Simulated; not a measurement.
# Structure: HfSi₂N₄ monolayer

HfSi₂N₄ monolayer; a = 3.020 Å in the plane. This is the relaxed structure, by PBE with D3(BJ) dispersion.

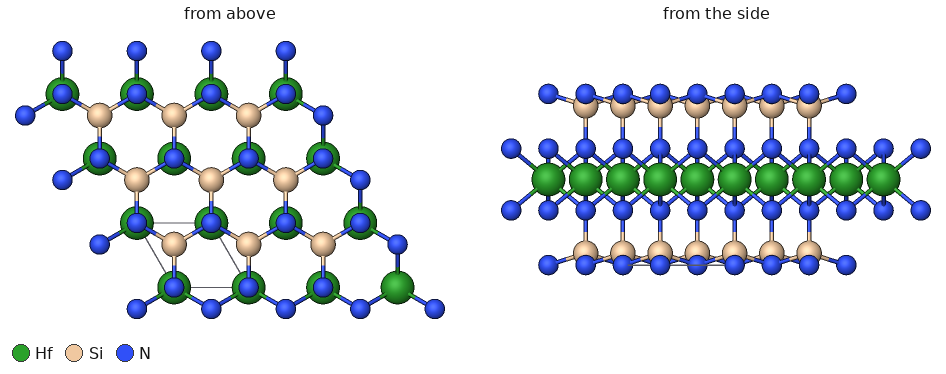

From bottom to top the planes hold N, Si, N, Hf, N, Si, N, and the layer measures 6.94 Å from the lowest to the highest nuclei. Each Hf has six N neighbours, 2.15 Å away, at the corners of a trigonal prism. Around each Si lie four N, at the corners of a tetrahedron, 1.74–1.81 Å away. Seen from above, the lower neighbours of Hf hide right under the upper ones, as in any trigonal prism that stands upright.

Run time: 3.3 min on 2 threads of Arm Neoverse N1, shared host (cell relaxation, PBE-D3(BJ), HfSi2N4, 7 atoms, k-mesh 12×12×1, cutoff 420 eV).
